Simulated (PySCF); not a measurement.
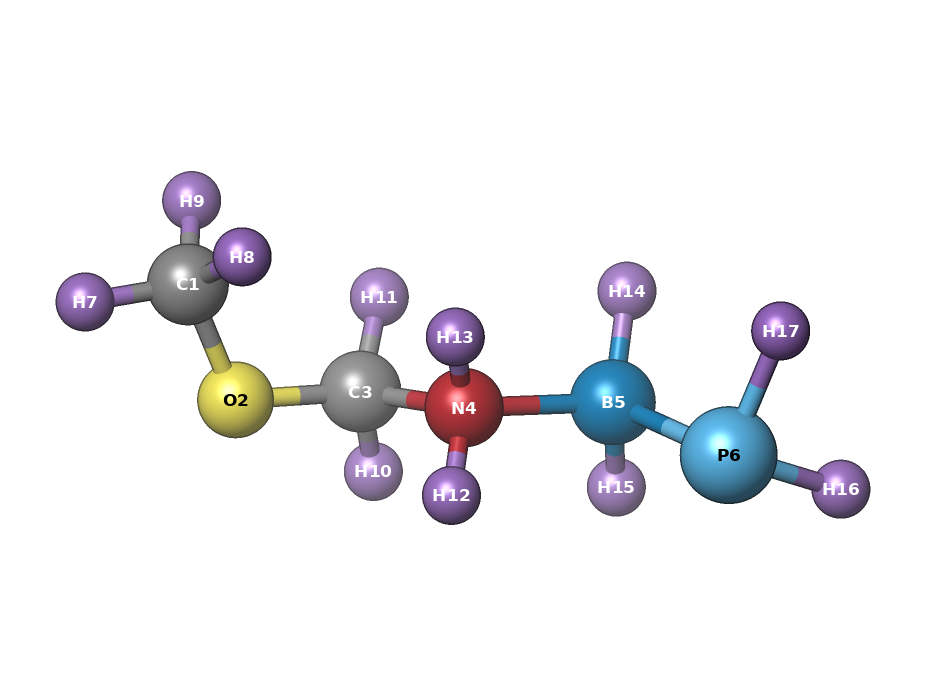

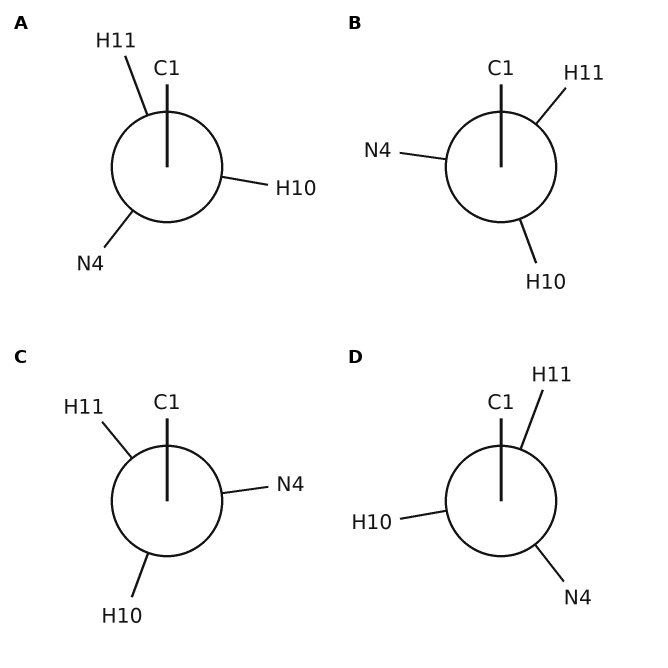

Depth is shown by fading: the farther an atom, the more it takes the colour of the background. Bonds that would overlap in a projection are set slightly apart. Computed geometry: PBE0-D3(BJ)/def2-SVP optimisation. No frequency run is at hand to confirm it as a minimum.

Question: Which Newman projection shows the view along O2–C3, with O2 in front?

Answer: C. The torsion angle C1–O2–C3–N4 is 82°, about perpendicular.

Run time: the PBE0-D3(BJ)/def2-SVP geometry optimisation behind this (17 atoms in its input) took 72 s (wall time) on one thread (processor not recorded).
